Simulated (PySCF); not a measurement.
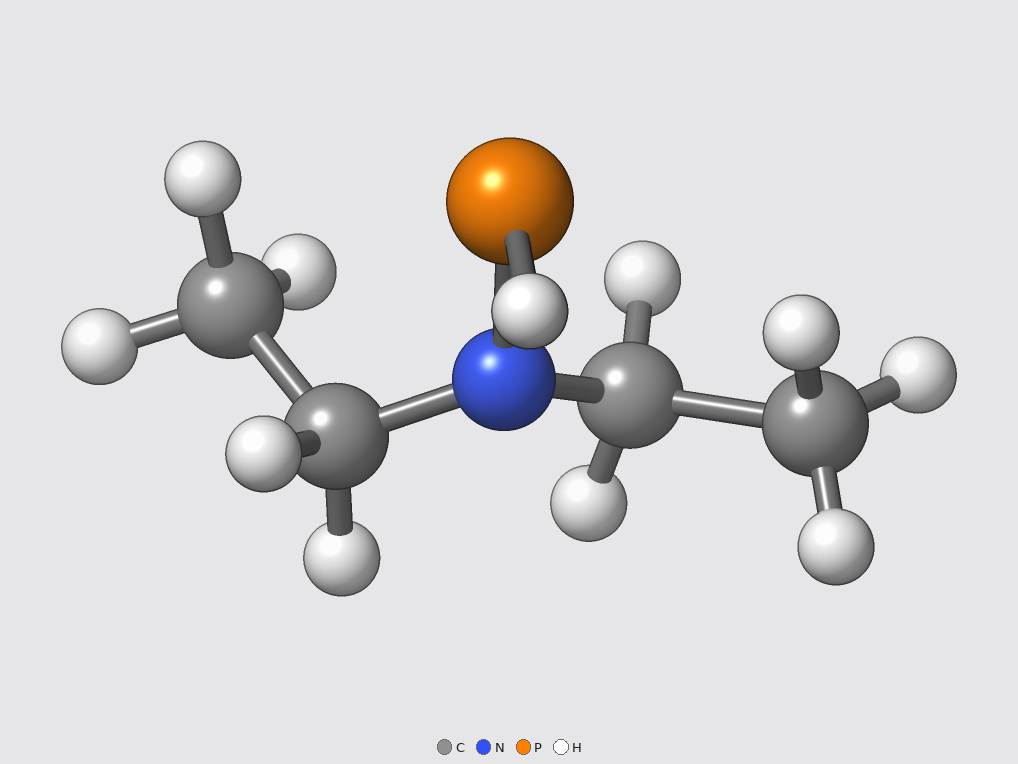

State: charge −1, singlet. Geometry: a distorted geometry made from a computed GFN2-xTB structure, not a minimum. Method: B3LYP/def2-SVPD, gas phase (PySCF 2.14.0).

### Estimate the mean static polarisability.

115.8 bohr³.

The TDDFT B3LYP/def2-SVPD run behind this (17 atoms in its input) needed 16 s (wall time) on one thread (processor not recorded).
